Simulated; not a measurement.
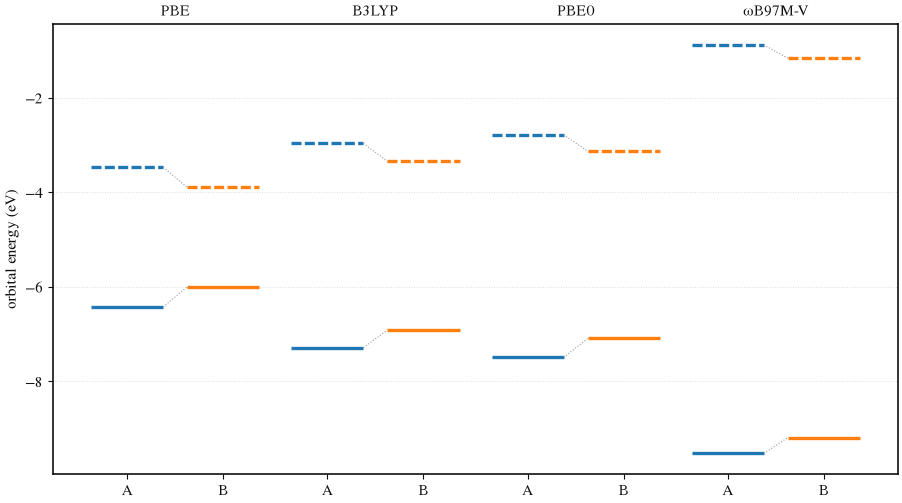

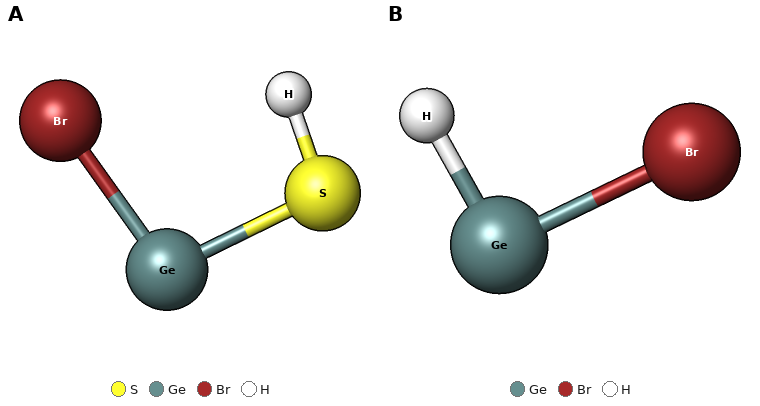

One change: A, GeHSBr (SMILES [SH][Ge][Br]), becomes B, GeHBr (SMILES [GeH][Br]). SH on Ge is replaced by H. HOMO (solid) and LUMO (dashed) computed in def2-TZVPP at PBE0-D4/def2-TZVP geometries, both minima by their frequencies, gas phase.

What does the change do to HOMO and LUMO?

Answer. PBE: the HOMO rises by 0.43 eV, the LUMO falls by 0.43 eV, and the separation goes from 2.96 to 2.10 eV. B3LYP: the HOMO rises by 0.38 eV, the LUMO falls by 0.38 eV, and the separation goes from 4.32 to 3.57 eV. PBE0: the HOMO rises by 0.40 eV, the LUMO falls by 0.34 eV, and the separation goes from 4.71 to 3.97 eV. ωB97M-V: the HOMO rises by 0.33 eV, the LUMO falls by 0.28 eV, and the separation goes from 8.64 to 8.02 eV.

Do the functionals agree on the effect?

Answer. They agree on the direction for both levels; the HOMO shift lies between 0.33 and 0.43 eV and the LUMO shift between −0.43 and −0.28 eV, while the separations themselves differ by up to 5.9 eV between functionals.
